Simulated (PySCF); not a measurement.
**C2H7BPSi (SMILES C=CBP[SiH2]): levels of theory compared**

Aim: a comparison of 6 runs (UHF/3-21G, UHF/def2-SVP, UBP86/STO-3G, UB3LYP/6-31G, UPBE0/def2-SVP, UPBE0/pcseg-1) of C2H7BPSi. Input form: a Python script.

The calculation is run with PySCF 2.14.0.

**1. Starting point**

The species is C2H7BPSi (12 atoms), meant as a doublet with charge 0. As SMILES, `C=CBP[SiH2]`. The coordinates come from a GFN2-xTB relaxation. This is one conformer, not always the lowest.

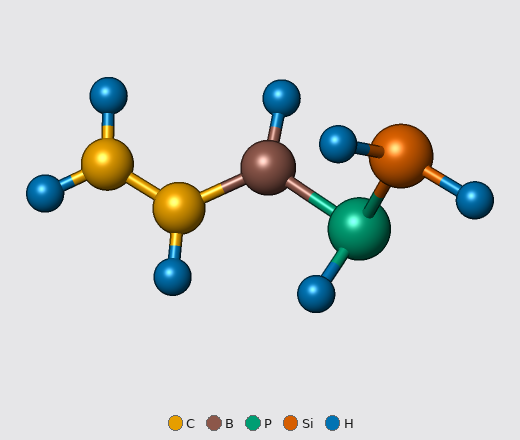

The structure, seen from a chosen angle (carbon amber, boron brown, phosphorus teal, silicon orange, hydrogen blue).

**2. Energy and forces at UHF/3-21G (run 1)**

The input, run.py:

```python
from pyscf import gto

mol = gto.M(
    atom='''
C   -1.582530   1.604790   1.244500
C   -1.268740   0.835380   0.201760
B    0.141540   0.753130  -0.417800
P    0.599040  -0.634910  -1.556910
Si   2.287330  -1.665630  -0.552550
H   -0.852340   2.257290   1.696220
H   -2.563060   1.609080   1.696270
H   -2.053950   0.192440  -0.190340
H    0.943860   1.588520  -0.226860
H   -0.402300  -1.548690  -1.251810
H    2.030120  -2.230580   0.782260
H    2.721030  -2.760820  -1.424740
''',
    basis='3-21g',
    max_memory=1860,
    charge=0,
    spin=1,
    verbose=4,
)

mf = mol.UHF()
mf.conv_tol = 1e-10
mf.kernel()
if not mf.converged:
    mf = mf.newton().run(mf.mo_coeff, mf.mo_occ)

e_tot = mf.e_tot
print('E(%s) = %.9f' % ('HF', e_tot))
grad = mf.nuc_grad_method().kernel()
dip = mf.dip_moment()
pop, q = mf.mulliken_pop()
```

Command:

```
OMP_NUM_THREADS=1 python run.py
```

The log of the run:

```text
PySCF version 2.14.0

[... 128 lines left out ...]
converged SCF energy = -730.247185999482  <S^2> = 0.75690627  2S+1 = 2.0068944
[... 12 lines left out ...]
Dipole moment(X, Y, Z, Debye): -0.66842,  0.31864,  2.10276
[... 11 lines left out ...]
charge of  11H =     -0.15843  (     0.54756      0.61087 )
```

Run time: 2.7 s. Hardware: 1 thread of Arm Neoverse V2, shared host; peak memory 0.14 GiB.

**3. Energy and forces at UHF/def2-SVP (run 2)**

The input, input.xyz:

```xyz
12

C     -1.582530     1.604790     1.244500
C     -1.268740     0.835380     0.201760
B      0.141540     0.753130    -0.417800
P      0.599040    -0.634910    -1.556910
Si     2.287330    -1.665630    -0.552550
H     -0.852340     2.257290     1.696220
H     -2.563060     1.609080     1.696270
H     -2.053950     0.192440    -0.190340
H      0.943860     1.588520    -0.226860
H     -0.402300    -1.548690    -1.251810
H      2.030120    -2.230580     0.782260
H      2.721030    -2.760820    -1.424740
```

The input, job.py:

```python
import pyscf.grad
from pyscf import gto, scf

mol = gto.M(
    atom='input.xyz',
    verbose=3,
    charge=0,
    basis='def2-svp',
    spin=1,
    max_memory=1860,
)

mf = scf.UHF(mol)
mf.conv_tol = 1e-10
mf.kernel()
if not mf.converged:
    mf = mf.newton().run(mf.mo_coeff, mf.mo_occ)

etot = mf.e_tot
print('Final energy', etot)
grad = mf.Gradients().kernel()
mf.analyze()
```

Command:

```
OMP_NUM_THREADS=1 python job.py
```

The log of the run:

```text
SCF not converged.
SCF energy = -733.832264240549 after 50 cycles  <S^2> = 0.76013537  2S+1 = 2.0101098
converged SCF energy = -733.832283300621  <S^2> = 0.7717156  2S+1 = 2.021599
Final energy -733.8322833006215
--------------- SecondOrderUHF gradients ---------------
         x                y                z
0 C    -0.0039230762    -0.0004556800     0.0025794378
1 C     0.0127676393    -0.0002890504    -0.0006434560
2 B     0.0056347393    -0.0068188559    -0.0089154525
[... 8 lines of this table left out ...]
11 H    -0.0037896974     0.0043465280     0.0035610771
----------------------------------------------
**** MO energy ****
                             alpha | beta                alpha | beta
MO #1   energy= -79.8869437394759  | -79.8868167141836  occ= 1 | 1
MO #2   energy= -68.7679355851271  | -68.7619038364378  occ= 1 | 1
MO #3   energy= -11.2556299058876  | -11.2589918516636  occ= 1 | 1
[... 109 lines of this table left out ...]
MO #113 energy= 3.63043513638211   | 3.63007349216754   occ= 0 | 0

To work with the spin densities directly, `use mulliken_meta_spin()` only printing them here.

 ** Mulliken spin pop alpha/beta on meta-lowdin orthogonal AOs **
 ** Mulliken Spin Density (per atom)  **
spin density of  0 C =     -0.14545
spin density of  1 C =      0.12126
spin density of  2 B =      0.00442
spin density of  3 P =     -0.00413
spin density of  4 Si =      1.00410
spin density of  5 H =      0.00648
spin density of  6 H =      0.00649
spin density of  7 H =     -0.00567
spin density of  8 H =      0.00009
spin density of  9 H =      0.02916
spin density of  10 H =     -0.00185
spin density of  11 H =     -0.01489
 ** Mulliken pop alpha/beta on meta-lowdin orthogonal AOs **
 ** Mulliken atomic charges   ( Nelec_alpha | Nelec_beta ) **
charge of  0C =     -0.11374  (     2.98414      3.12959 )
charge of  1C =     -0.19273  (     3.15699      3.03573 )
charge of  2B =      0.01131  (     2.49656      2.49214 )
[... 8 lines of this table left out ...]
charge of  11H =     -0.11683  (     0.55097      0.56586 )
Dipole moment(X, Y, Z, Debye): -0.81518,  0.35679,  1.43835
```

It took 28 s on 1 thread of Arm Neoverse V2, shared host; peak memory 0.28 GiB.

**4. Energy and forces at UBP86/STO-3G (run 3)**

The input, input.py:

```python
import pyscf.grad
from pyscf import gto, dft

system = gto.Mole()
system.atom = '''
C     -1.582530     1.604790     1.244500
C     -1.268740     0.835380     0.201760
B      0.141540     0.753130    -0.417800
P      0.599040    -0.634910    -1.556910
Si     2.287330    -1.665630    -0.552550
H     -0.852340     2.257290     1.696220
H     -2.563060     1.609080     1.696270
H     -2.053950     0.192440    -0.190340
H      0.943860     1.588520    -0.226860
H     -0.402300    -1.548690    -1.251810
H      2.030120    -2.230580     0.782260
H      2.721030    -2.760820    -1.424740
'''
system.verbose = 4
system.spin = 1
system.max_memory = 1860
system.basis = 'sto-3g'
system.build()

calc0 = dft.UKS(system, xc='bp86')
calc0.grids.level = 5
calc0.conv_tol = 1e-10
calc0.kernel()
if not calc0.converged:
    calc0 = calc0.newton().run(calc0.mo_coeff, calc0.mo_occ)

e_tot = calc0.e_tot
print('E(%s) = %.9f' % ('BP86', e_tot))
grad = calc0.Gradients().kernel()
dip = calc0.dip_moment()
pop, q = calc0.mulliken_pop()
```

Command:

```
OMP_NUM_THREADS=1 python input.py
```

The log of the run:

```text
PySCF version 2.14.0

[... 62 lines left out ...]
WARN: HOMO -0.149441319618583 >= LUMO -0.149441319618578
[... 54 lines left out ...]
converged SCF energy = -727.580666605735  <S^2> = 0.75115164  2S+1 = 2.0011513
[... 13 lines left out ...]
Dipole moment(X, Y, Z, Debye):  0.30577, -0.93805,  0.31266
[... 11 lines left out ...]
charge of  11H =     -0.11752  (     0.56040      0.55712 )
```

Wall time 27 s (1 thread of Arm Neoverse V2, shared host); peak memory 0.47 GiB.

Runs 4 to 5 aren't shown in full; the table further down has their settings and results.

**5. Energy and gradient at UPBE0/pcseg-1 (run 6)**

The input, job.py:

```python
import pyscf.grad
from pyscf import gto, dft

molecule = gto.M(
    atom='''
C     -2.990548     3.032614     2.351764
C     -2.397571     1.578639     0.381271
B      0.267472     1.423209    -0.789528
P      1.132022    -1.199806    -2.942134
Si     4.322427    -3.147585    -1.044168
H     -1.610689     4.265660     3.205391
H     -4.843481     3.040721     3.205486
H     -3.881403     0.363659    -0.359690
H      1.783637     3.001868    -0.428703
H     -0.760237    -2.926600    -2.365578
H      3.836371    -4.215185     1.478257
H      5.142001    -5.217194    -2.692368
''',
    spin=1,
    charge=0,
    verbose=3,
    max_memory=1860,
    basis='pcseg-1',
    unit='bohr',
)

calc0 = dft.UKS(molecule, xc='pbe0')
calc0.grids.level = 5
calc0.conv_tol = 1e-10
calc0.kernel()
if not calc0.converged:
    calc0 = calc0.newton().run(calc0.mo_coeff, calc0.mo_occ)

energy = calc0.e_tot
print('E = %.10f Eh' % energy)
grad = calc0.Gradients().kernel()
dip = calc0.dip_moment()
pop, q = calc0.mulliken_pop()
```

Command:

```
OMP_NUM_THREADS=1 python job.py
```

The log of the run:

```text
converged SCF energy = -735.604877887872  <S^2> = 0.75262942  2S+1 = 2.0026277
E = -735.6048778879 Eh
--------------- UKS gradients ---------------
         x                y                z
0 C    -0.0020456821    -0.0024504187    -0.0002532286
1 C    -0.0023552016     0.0021868612     0.0091793850
2 B     0.0110452204     0.0010243977    -0.0080535764
3 P    -0.0081894585    -0.0028426914     0.0118497225
4 Si    -0.0047221241    -0.0065156483     0.0018684885
5 H    -0.0066094227    -0.0064919418    -0.0035598211
6 H     0.0078900585     0.0014903994    -0.0036189960
7 H     0.0041010160     0.0034611258     0.0011039862
8 H    -0.0098182735    -0.0099491534    -0.0046887658
9 H     0.0129372623     0.0118886932    -0.0012993681
10 H     0.0027440304     0.0009992494    -0.0088807908
11 H    -0.0049777734     0.0071988663     0.0063535040
----------------------------------------------
Dipole moment(X, Y, Z, Debye): -0.78847, -0.12799,  1.34092
 ** Mulliken pop       alpha | beta **
pop of  0 C 1s        0.99724 | 0.99724
pop of  0 C 2s        0.37668 | 0.37676
pop of  0 C 3s        0.21669 | 0.21682
pop of  0 C 2px       0.36496 | 0.36513
pop of  0 C 2py       0.31765 | 0.31838
pop of  0 C 2pz       0.34869 | 0.34905
pop of  0 C 3px       0.14063 | 0.14072
pop of  0 C 3py       0.15488 | 0.15542
pop of  0 C 3pz       0.13767 | 0.13783
pop of  0 C 3dxy      0.00265 | 0.00264
[... 100 lines of this table left out ...]
pop of  11 H 2px       0.00115 | 0.00027
pop of  11 H 2py       0.00203 | 0.00205
pop of  11 H 2pz       0.00131 | 0.00130
In total            27.00000 | 26.00000
 ** Mulliken atomic charges   ( Nelec_alpha | Nelec_beta ) **
charge of  0C =     -0.14159  (     3.06967      3.07192 )
charge of  1C =     -0.36456  (     3.18306      3.18149 )
charge of  2B =      0.10264  (     2.44498      2.45239 )
charge of  3P =     -0.16753  (     7.58138      7.58615 )
charge of  4Si =      0.21305  (     7.40069      6.38626 )
charge of  5H =      0.12215  (     0.43901      0.43884 )
charge of  6H =      0.12315  (     0.43846      0.43840 )
charge of  7H =      0.11102  (     0.44457      0.44441 )
charge of  8H =      0.07333  (     0.46316      0.46352 )
charge of  9H =      0.03926  (     0.49416      0.46658 )
charge of  10H =     -0.05383  (     0.52315      0.53068 )
charge of  11H =     -0.05707  (     0.51771      0.53936 )
```

Run time: 1.8 min. Hardware: 1 thread of Arm Neoverse V2, shared host; peak memory 1.2 GiB.

**6. Overview of the runs**

```
run           level  integration grid  energy (Eh)  dipole moment (D)  HOMO energy (eV)  LUMO energy (eV)  wall time
  1       UHF/3-21G                 –  -730.247186               2.23             -9.13              0.91      2.7 s
  2    UHF/def2-SVP                 –  -733.832283               1.69             -9.03              1.23       28 s
  3    UBP86/STO-3G                 5  -727.580667               1.03             -2.35             -0.24       27 s
  4    UB3LYP/6-31G                 5  -735.969616               1.84             -6.13             -3.11       50 s
  5  UPBE0/def2-SVP                 5  -735.379712               1.47             -6.39             -2.63    1.7 min
  6   UPBE0/pcseg-1                 5  -735.604878               1.56             -6.46             -2.74    1.8 min
```

**7. Summary of results**

| quantity | value |
| --- | --- |
| run 6: total energy | -735.60488 Eh |
| run 6: dipole moment | 1.56 D |
| run 6: HOMO energy (highest over α and β) | -6.46 eV |
| run 6: LUMO energy (lowest over α and β) | -2.74 eV |
| run 6: ⟨S²⟩ | 0.753 |
| run 6: largest force on an atom | 0.906 eV/Å |

What this shows: The dipole moment (its size) runs from 1.03 D (UBP86/STO-3G) to 2.23 D (UHF/3-21G). The two ends differ in method and basis. Totals of different functionals can't be ranked against each other. In run 3 the basis is minimal, so the values are rough. All runs together took 5.3 min, the longest 1.8 min.
